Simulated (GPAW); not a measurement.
# C2H4AlF (SMILES [F][Al]1[CH2][CH2]1) at 4 levels

We compute a comparison of 4 runs (PBE/real-space grid, PBEsol/sz(dzp), BP86/dzp, PBE/dzp) of C2H4AlF. The job is set up through an ASE script.

The calculation is run with GPAW 26.7.0.

3 further runs of the same task are left out: 1 that didn't finish, 2 set aside as unsound or not needed.

**1. The system as given**

C2H4AlF: 8 atoms, total charge 0, spin state singlet. SMILES: `[F][Al]1[CH2][CH2]1`. Geometry: a GFN2-xTB relaxation, a rough one for these elements and not checked as a minimum.

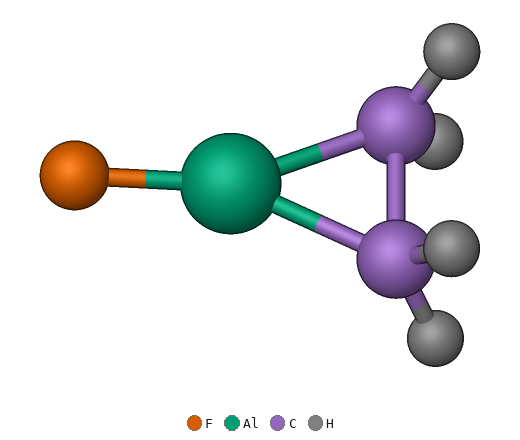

Viewed from a chosen angle; fluorine orange, aluminium teal, carbon purple, hydrogen grey.

**2. Energy and one-electron properties at PBE/real-space grid (scalar-relativistic datasets) (run 1)**

molecule.xyz reads:

```xyz
8

F      0.459350    -1.118340     2.753020
Al     0.208730    -0.504240     1.241410
C      0.175100     0.899390    -0.093170
C     -0.294690    -0.607440    -0.626860
H      1.040860     1.266200    -0.638270
H     -0.622600     1.629870    -0.207700
H      0.348540    -0.966760    -1.426250
H     -1.315290    -0.598670    -1.002190
```

calc.py reads:

```python
import numpy as np
from ase.io import read
from ase.units import Debye
from gpaw import GPAW

# Geometry
atoms = read('molecule.xyz')
atoms.center(vacuum=4.5)

# Ground state
dft = GPAW(mode='fd', xc='PBE', h=0.18, maxiter=150, txt='-')
atoms.calc = dft

energy = atoms.get_potential_energy()
print(f'Energy: {energy:.5f} eV')
forces = atoms.get_forces()
print('Forces (eV/Ang)')
for symbol, f in zip(atoms.symbols, forces):
    print(f'{symbol:2} {f[0]:9.4f} {f[1]:9.4f} {f[2]:9.4f}')
dipole = atoms.get_dipole_moment() / Debye
print(f'Dipole = {np.linalg.norm(dipole):.3f} D')
homo, lumo = dft.get_homo_lumo()
print(f'HOMO = {homo:.3f} eV')
print(f'LUMO                    {lumo:.3f} eV')
print(f'Gap                     {lumo - homo:.3f} eV')
```

Run with:

```sh
python calc.py
```

Standard output:

```text
[...]
Number of symmetries: 1
[...]
  Number of IBZ points: 1
[...]
Spin-components: 1 (collinear spins)
Bands:           18
[...]
  Valence electrons: 22.0
[...]
  Grid points: [64 64 72]
  Charge: 0.0  # |e|
[...]
    cutoffs:
[...]
occupation numbers:
  # Zero width
[...]
xc functional:
  name: PBE with 2 nearest neighbor stencil
[...]
|iter     |     time |      energy | eigst |  dens |
[...]
|iter:   1| 00:00:05 |  -45.995247 | +1.11 |       |
[...]
|iter:  14| 00:00:41 |  -39.619654c| -7.44c| -5.60c|
Converged in 14 steps
[...]
Energy contributions relative to reference atoms: (reference = -11422.720930)
Energy contributions:
  Kinetic:          39.498665
  Coulomb:         -41.253708
  Zero:              0.369878
  External:          0.000000
  Xc:              -38.234489
  Entropy:           0.000000
  Spinorbit:         0.000000
  ----------------------------
  Free energy:     -39.619654
  Extrapolated:    -39.619654
dipole moment: (-0.020728, 0.055867, -0.136703)  # |e|*Ang
Fermi level: -3.733
Eigenvalues  # (at kpt = [0.000, 0.000, 0.000])
| band index |      eig [eV] | occ [0-2] |
|------------|---------------|-----------|
|          0 |       -28.957 |     2.000 |
|        ... |               |           |
|          3 |       -11.470 |     2.000 |
|          4 |       -10.557 |     2.000 |
|          5 |       -10.247 |     2.000 |
|          6 |       -10.029 |     2.000 |
|          7 |        -9.969 |     2.000 |
|          8 |        -8.445 |     2.000 |
|          9 |        -6.875 |     2.000 |
|         10 |        -5.272 |     2.000 |
|         11 |        -2.195 |     0.000 |
|         12 |        -1.591 |     0.000 |
[...]
Gap: 3.077 eV
Transition (v -> c):
[...]
Forces (eV/Ang)
F     0.1587   -0.2274    0.5272
Al   -0.2700    0.6445   -1.5976
C    -0.1638   -0.8348    0.1781
C     0.2784    0.5121    0.6584
H     0.3775    0.0840    0.0256
H    -0.2287    0.2041    0.1916
H     0.2612   -0.2511   -0.0871
H    -0.3416   -0.1218    0.0688
Dipole = 0.716 D
HOMO = -5.272 eV
LUMO                    -2.195 eV
Gap                     3.077 eV
```

It took 43 s on 1 thread of Arm Neoverse N1, shared host; peak memory 0.82 GiB.

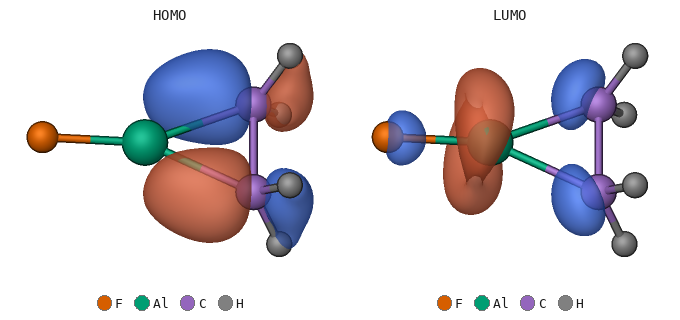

Frontier orbitals of this run, surfaces at ±0.2 Å^-3/2.

**3. The solvation energy at PBEsol/sz(dzp) (scalar-relativistic datasets, Held-Walter continuum water) (run 2)**

calc.py reads:

```python
import numpy as np
from ase.io.zmatrix import parse_zmatrix
from ase.units import Debye, kcal, mol
from gpaw import GPAW, setup_paths
from gpaw.atom.configurations import parameters
from gpaw.atom.generator import Generator
from gpaw.solvation import SolvationGPAW, get_HW14_water_kwargs

# Set up the molecule
zmat = """
F
Al 1 r2
C 2 r3 1 a3
C 3 r4 2 a4 1 d4
H 3 r5 4 a5 2 d5
H 3 r6 5 a6 4 d6
H 4 r7 3 a7 5 d7
H 4 r8 7 a8 3 d8
"""
values = dict(r2=1.650725, r3=1.937114, a3=154.56734, r4=1.666153, a4=64.54928, d4=-179.78818, r5=1.086841, a5=111.6652, d5=119.8448, r6=1.087678, a6=107.74231, d6=-122.78972, r7=1.087143, a7=111.56859, d7=0.24238, r8=1.087462, a8=107.70817, d8=122.78423)
molecule = parse_zmatrix(zmat, defs=values)
molecule.set_cell([14.0, 14.0, 14.0])
molecule.center()

# Generate the setups first
for symbol in ['Al', 'C', 'F', 'H']:
    Generator(symbol, xcname='PBEsol', scalarrel=True, nofiles=True, txt=None).run(**parameters[symbol])
setup_paths.insert(0, '.')

# Ground state
calc = GPAW(mode='lcao',
            xc='PBEsol',
            h=0.16,
            maxiter=100,
            basis='sz(dzp)',
            legacy_gpaw=True,
            txt='-')
molecule.calc = calc
e_gas = molecule.get_potential_energy()
mu_gas = np.linalg.norm(molecule.get_dipole_moment()) / Debye

solvent = get_HW14_water_kwargs()
calc = SolvationGPAW(mode='lcao',
                     basis='sz(dzp)',
                     h=0.16,
                     xc='PBEsol',
                     maxiter=100,
                     txt='-',
                     **solvent)
molecule.calc = calc
e_sol = molecule.get_potential_energy()
mu_sol = np.linalg.norm(molecule.get_dipole_moment()) / Debye
dg = (e_sol - e_gas) / (kcal / mol)
print(f'Solvation free energy = {dg:.2f} kcal/mol')
print(f'Dipole {mu_gas:.3f} D in gas, {mu_sol:.3f} D in solution')
```

Run with:

```sh
python calc.py > calc.log
```

Standard output:

```text
[...]
    cutoffs:
[...]
  Total Charge: 0.000000
[...]
Number of atoms: 8
[...]
Number of bands in calculation: 18
Number of valence electrons: 22
[...]
iter:   1 hh:mm:ss   -36.062352        c
[...]
Converged after 9 iterations.
Dipole moment: (-0.178644, 0.000933, 0.001181) |e|*Ang
[...]
Fermi level: -4.28965
[...]
      Finite-difference x-derivative with O(h^6) error (6 points)
      Finite-difference y-derivative with O(h^6) error (6 points)
      Finite-difference z-derivative with O(h^6) error (6 points)
    Max iterations: 1000
[...]
iter:   9 hh:mm:ss   -33.576936c       c -4.18c
Converged after 9 iterations.
Dipole moment: (-0.318855, 0.001190, 0.001706) |e|*Ang
Energy contributions relative to reference atoms: (reference = -11391.042454)
Kinetic:        +41.861283
Potential:      -39.802190
External:        +0.000000
XC:             -36.003690
Entropy (-ST):   +0.000000
Local:           +0.232274
Interactions
 surf:           +0.135388
--------------------------
Free energy:    -33.576936
Extrapolated:   -33.576936
Solvation cavity surface area: 117.88853
[...]
 Band  Eigenvalues  Occupancy
    0    -27.92911    2.00000
    1    -18.90702    2.00000
    2    -15.14461    2.00000
    3    -11.56430    2.00000
    4    -11.30487    2.00000
    5     -9.75552    2.00000
    6     -9.31162    2.00000
    7     -8.61575    2.00000
    8     -8.59266    2.00000
    9     -7.53054    2.00000
   10     -5.74972    2.00000
   11     -1.19615    0.00000
   12     -1.15724    0.00000
   13      1.38869    0.00000
[...]
Fermi level: -3.47294
Gap: 4.554 eV
Transition (v -> c):
  (s=0, k=0, n=10, [0.00, 0.00, 0.00]) -> (s=0, k=0, n=11, [0.00, 0.00, 0.00])
No difference between direct/indirect transitions
Solvation free energy = -11.27 kcal/mol
Dipole 0.858 D in gas, 1.532 D in solution
```

Wall time 3.9 min (1 thread of Arm Neoverse N1, shared host); peak memory 1.9 GiB.

Run 3 isn't shown in full; the table further down has it.

**4. Energy and one-electron properties at PBE/dzp (scalar-relativistic datasets) (run 4)**

c2h4alf.xyz reads:

```xyz
8

F      0.459350    -1.118340     2.753020
Al     0.208730    -0.504240     1.241410
C      0.175100     0.899390    -0.093170
C     -0.294690    -0.607440    -0.626860
H      1.040860     1.266200    -0.638270
H     -0.622600     1.629870    -0.207700
H      0.348540    -0.966760    -1.426250
H     -1.315290    -0.598670    -1.002190
```

calc.py reads:

```python
import numpy as np
from ase.io import read
from ase.units import Debye
from gpaw import GPAW

atoms = read('c2h4alf.xyz')
atoms.center(vacuum=4.5)

gpaw_calc = GPAW(mode='lcao', basis='dzp', h=0.18, xc='PBE', maxiter=150, txt='-')
atoms.calc = gpaw_calc

energy = atoms.get_potential_energy()
print(f'Energy = {energy:.5f} eV')
forces = atoms.get_forces()
print('Forces (eV/Ang)')
for symbol, f in zip(atoms.symbols, forces):
    print(f'{symbol:2} {f[0]:9.4f} {f[1]:9.4f} {f[2]:9.4f}')
dipole = atoms.get_dipole_moment() / Debye
print(f'Dipole                  {np.linalg.norm(dipole):.3f} D')
homo, lumo = gpaw_calc.get_homo_lumo()
print(f'HOMO = {homo:.3f} eV')
print(f'LUMO                    {lumo:.3f} eV')
print(f'Gap: {lumo - homo:.3f} eV')
```

Run with:

```sh
python3 calc.py
```

Standard output:

```text
[...]
Number of symmetries: 1
[...]
  Number of IBZ points: 1
[...]
basis functions: 72
Spin-components: 1 (collinear spins)
Bands:           18
[...]
  Valence electrons: 22.0
[...]
  Grid points: [64 64 72]
  Charge: 0.0  # |e|
[...]
    cutoffs:
[...]
occupation numbers:
  # Zero width
[...]
xc functional:
  name: PBE with 2 nearest neighbor stencil
[...]
|iter     |     time |      energy | eigst |  dens |
[...]
|iter:   1| 00:00:09 |  -41.450177 |      c|       |
[...]
|iter:  10| 00:00:20 |  -37.678724c|      c| -4.78c|
Converged in 10 steps
[...]
Energy contributions relative to reference atoms: (reference = -11422.720930)
Energy contributions:
  Kinetic:          35.746358
  Coulomb:         -35.930662
  Zero:              0.373546
  External:          0.000000
  Xc:              -37.867965
  Entropy:           0.000000
  Spinorbit:         0.000000
  ----------------------------
  Free energy:     -37.678724
  Extrapolated:    -37.678724
dipole moment: (-0.019129, 0.051341, -0.125046)  # |e|*Ang
Fermi level: -3.491
Eigenvalues  # (at kpt = [0.000, 0.000, 0.000])
| band index |      eig [eV] | occ [0-2] |
|------------|---------------|-----------|
|          0 |       -28.790 |     2.000 |
|        ... |               |           |
|          3 |       -11.288 |     2.000 |
|          4 |       -10.477 |     2.000 |
|          5 |       -10.164 |     2.000 |
|          6 |        -9.744 |     2.000 |
|          7 |        -9.674 |     2.000 |
|          8 |        -8.369 |     2.000 |
|          9 |        -6.735 |     2.000 |
|         10 |        -5.172 |     2.000 |
|         11 |        -1.810 |     0.000 |
|         12 |        -1.504 |     0.000 |
[...]
Gap: 3.361 eV
Transition (v -> c):
[...]
Forces (eV/Ang)
F     0.1957   -0.3633    0.9280
Al   -0.3211    0.7696   -1.9022
C    -0.2461   -1.4562    0.4175
C     0.4854    0.8127    1.2261
H     0.8348    0.2501   -0.2337
H    -0.6442    0.5605    0.1671
H     0.6094   -0.4433   -0.4679
H    -0.8730   -0.1209   -0.0926
Dipole                  0.656 D
HOMO = -5.172 eV
LUMO                    -1.810 eV
Gap: 3.361 eV
```

It took 21 s on 1 thread of Arm Neoverse N1, shared host; peak memory 0.72 GiB.

**5. Overview of the runs**

| run | level | task | mode | energy (Eh) | dipole moment (D) | HOMO energy (eV) | LUMO energy (eV) | wall time |
| --- | --- | --- | --- | --- | --- | --- | --- | --- |
| 1 | PBE/real-space grid (scalar-relativistic datasets) | properties | fd | -421.233247 | 0.72 | -5.27 | -2.20 | 43 s |
| 2 | PBEsol/sz(dzp) (scalar-relativistic datasets, Held-Walter continuum water) | solvation | lcao | -419.847019 | 1.53 | -5.75 | -1.20 | 3.9 min |
| 3 | BP86/dzp (scalar-relativistic datasets) | properties | lcao | -421.521581 | 0.63 | -5.28 | -1.90 | 2.3 min |
| 4 | PBE/dzp (scalar-relativistic datasets) | properties | lcao | -421.161919 | 0.66 | -5.17 | -1.81 | 21 s |

**6. What came out**

```
                                                     quantity        value
run 4: energy as printed (from the program's reference atoms)  -37.6787 eV
                                         run 4: dipole moment       0.66 D
                                           run 4: HOMO energy     -5.17 eV
                                           run 4: LUMO energy     -1.81 eV
                                         run 4: HOMO–LUMO gap      3.36 eV
                              run 4: largest force on an atom   2.077 eV/Å
```

The dipole moment (its size) runs from 0.63 D (BP86/dzp) to 1.53 D (PBEsol/sz(dzp)). The two ends differ in method and basis and solvent. The HOMO–LUMO gap runs from 3.08 eV (PBE/real-space grid) to 4.55 eV (PBEsol/sz(dzp)). Totals of different functionals can't be ranked against each other. All runs together took 7.2 min, the longest 3.9 min.
